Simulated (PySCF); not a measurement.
# Run report: C₄H₈Si₂, NMR shielding calculation

System: C₄H₈Si₂.
Method: GIAO PBE0/pcSseg-1 NMR shielding, non-relativistic, gas phase (PySCF 2.14.0).

The geometry comes from this level: GFN2-xTB. It belongs to a series of runs on one base structure; here: PBE0/pcSseg-1; grid level 4; aux def2-qzvpp-jkfit. Figures and captions count atoms from 1; the log counts them from 0 in places.

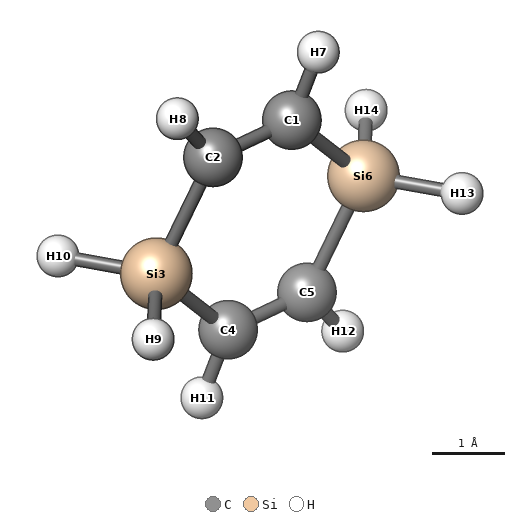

Figure 1. The structure as given in the input (ball-and-stick view, seen at a tilt; atoms are numbered from 1 in the order of the input).

## Input
```
{"job": {"kind": "nmr", "xc": "PBE0", "basis": "pcSseg-1", "pop": false, "scf": {"aux": "def2-qzvpp-jkfit"}, "grid": 4}, "charge": 0, "multiplicity": 1}
C     -0.095635     1.653852     0.249076
C      1.149524     1.184161     0.288842
Si     1.634172    -0.616935     0.051633
C      0.095753    -1.653741    -0.254942
C     -1.149360    -1.183799    -0.293685
Si    -1.634869     0.616721    -0.052652
H     -0.258238     2.717792     0.400132
H      1.965725     1.878376     0.471470
H      2.544906    -0.734115    -1.099737
H      2.322685    -1.104668     1.258744
H      0.258716    -2.717290    -0.409245
H     -1.965257    -1.877689    -0.478622
H     -2.328934     1.104584    -1.256804
H     -2.539866     0.732278     1.103623
```

The first line tells a small driver script what to run in PySCF; the rest is the geometry in Å.

Launched with:
```bash
OMP_NUM_THREADS=1 python <driver script> task.json out
```

## The program's output
```
final grid: 297936 points
cycle   1  E = -735.6643517024  dE =  5.109e-01  |g| = 3.919e-01  |ddm| = 3.483e+00
cycle   2  E = -735.6501822052  dE =  1.417e-02  |g| = 4.491e-01  |ddm| = 7.700e-01
cycle   3  E = -735.7052255235  dE = -5.504e-02  |g| = 2.689e-02  |ddm| = 4.883e-01
cycle   4  E = -735.7054427236  dE = -2.172e-04  |g| = 8.171e-03  |ddm| = 4.953e-02
cycle   5  E = -735.7054586611  dE = -1.594e-05  |g| = 1.579e-03  |ddm| = 1.385e-02
cycle   6  E = -735.7054594827  dE = -8.216e-07  |g| = 1.378e-04  |ddm| = 2.616e-03
cycle   7  E = -735.7054594886  dE = -5.897e-09  |g| = 3.068e-05  |ddm| = 2.660e-04
cycle   8  E = -735.7054594887  dE = -8.822e-11  |g| = 2.557e-05  |ddm| = 4.681e-05
converged SCF energy = -735.7054594887

GIAO shielding tensors (ppm)
atom      isotropic    diamagn.    paramagn.     s11        s22        s33       span
  0 C       33.759     259.215    -225.456    -83.624      6.507    178.394    262.018
  1 C       33.773     259.232    -225.459    -83.609      6.568    178.359    261.968
  2 Si     425.530     881.500    -455.970    408.413    418.605    449.573     41.160
  3 C       33.751     259.221    -225.470    -83.648      6.547    178.356    262.004
  4 C       33.770     259.225    -225.455    -83.599      6.532    178.376    261.975
  5 Si     425.471     881.497    -456.026    408.400    418.582    449.431     41.031
  6 H       24.321      29.723      -5.402     22.828     23.654     26.481      3.653
  7 H       24.318      29.723      -5.405     22.826     23.655     26.474      3.648
  8 H       27.066      28.887      -1.821     24.474     24.911     31.813      7.339
  9 H       27.065      28.888      -1.823     24.480     24.903     31.811      7.331
 10 H       24.317      29.719      -5.402     22.825     23.652     26.475      3.650
 11 H       24.321      29.722      -5.401     22.829     23.655     26.478      3.649
 12 H       27.060      28.881      -1.821     24.470     24.904     31.806      7.335
 13 H       27.062      28.884      -1.822     24.477     24.900     31.808      7.331
```

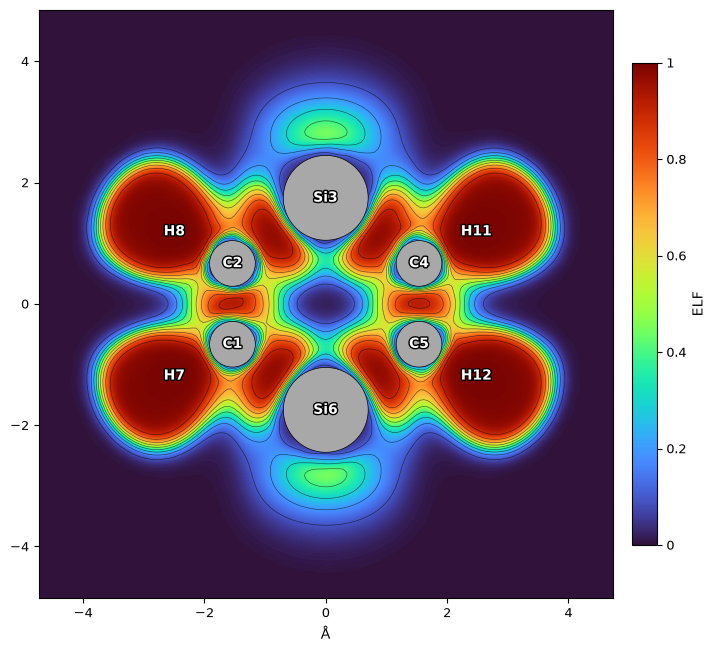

Figure 2. ELF on the plane of atoms Si6, C5 and H12. Grey discs, where drawn, cover atomic cores. C–C (1.33 Å): the ELF peaks at about 0.95 between the atoms; a multiple bond by its length, whose ELF region spreads away from the axis. C–H (1.09 Å): the ELF climbs to about 1 towards the hydrogen, as it does in any bond to H (a covalent bond by its length).

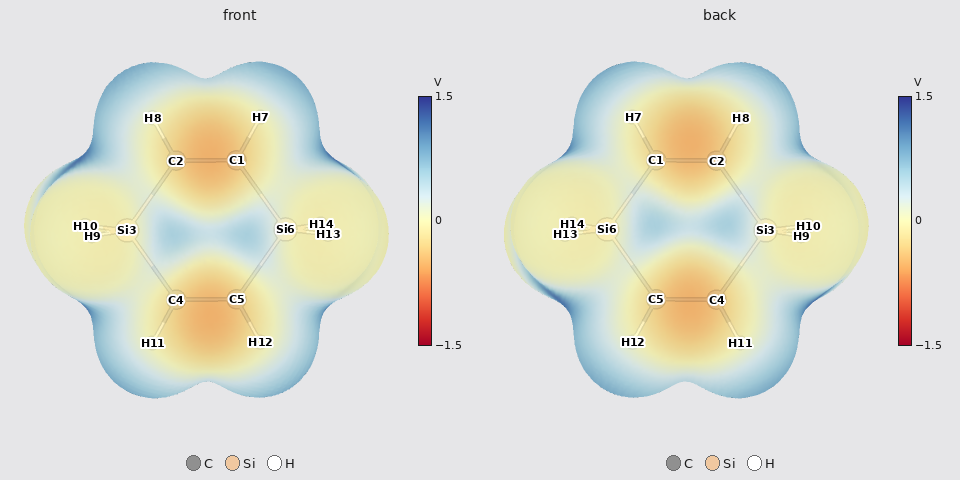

Figure 3. The molecular electrostatic potential painted on the density surface at 0.002 e/bohr³, seen face on and from behind; the colour scale runs from red (negative) to blue (positive). Its dipole moment is zero.

## Summary

```json
{"quantity": "outcome", "value": "converged"}
{"quantity": "total energy", "value": "−735.705459 hartree"}
{"quantity": "HOMO", "value": "−7.82 eV"}
{"quantity": "LUMO", "value": "−0.83 eV"}
{"quantity": "dipole moment", "value": "0.00 D"}
{"quantity": "isotropic shielding, C", "value": "33.8 ppm"}
{"quantity": "isotropic shielding, Si", "value": "425.5 to 425.5 ppm"}
{"quantity": "isotropic shielding, H", "value": "24.3 to 27.1 ppm"}
{"quantity": "hardware", "value": "1 CPU thread, shared host"}
{"quantity": "wall time", "value": "29 s"}
{"quantity": "peak memory", "value": "0.88 GiB"}
```

## Notes

Settings chosen away from the usual ones: PBE0/pcSseg-1; grid level 4; aux def2-qzvpp-jkfit.

Hardware: one thread of Intel Xeon 6975P-C. The machine was shared with other jobs.
